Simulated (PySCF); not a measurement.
```tsv
atom	x (Å)	y (Å)	z (Å)
C	2.7434	0.8046	0.3930
C	1.6948	-0.1806	0.4460
C	0.7391	-0.9080	0.5612
C	-0.4937	-1.7042	0.6171
C	-1.4111	-0.9682	-0.2633
O	-1.4675	-1.0521	-1.4692
O	-2.1715	-0.1478	0.3673
Si	-3.1682	0.8929	-0.5430
H	3.3732	0.6085	1.2116
H	2.2938	1.7923	0.5222
H	3.3345	0.7684	-0.5706
H	-0.8742	-1.7920	1.6548
H	-0.2874	-2.6846	0.3075
H	-4.3690	0.1667	-0.9788
H	-3.2252	1.8863	0.4719
H	-2.5787	1.6180	-1.6527
```

Geometry: GFN2-xTB, MD frame at 250 fs, 200 K.

Theory: PBE0/pcSseg-1, SCF density, gas phase, non-relativistic (PySCF).

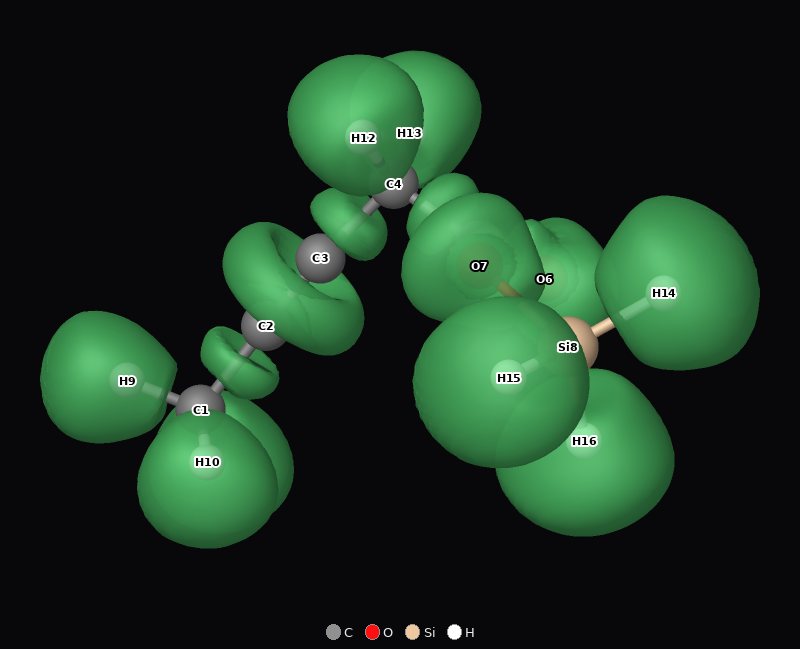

C₅H₈O₂Si. Isosurface of the electron localisation function at 0.75 (green), seen at a tilt. Only the valence region is drawn (cores and ρ < 0.01 e/Å³ removed).

Where are the electrons localised?

Answer. The ELF exceeds this value in four regions between bonded C–C atoms (shared pairs), eight regions around hydrogen nuclei and two regions on O in which the atom's valence shell and bonds are merged. Profiles from the grid: C–C (1.21 Å): the ELF peaks at about 0.80 between the atoms; a multiple bond. C–O (1.21 Å): the ELF peaks at about 0.85 between the atoms: a multiple bond.

Cost: the PBE0/pcSseg-1 NMR shielding run behind this (16 atoms in its input) took 29 s of wall time on one thread of Arm Neoverse V2, with a peak memory of 0.82 GiB. The host was shared with other jobs.
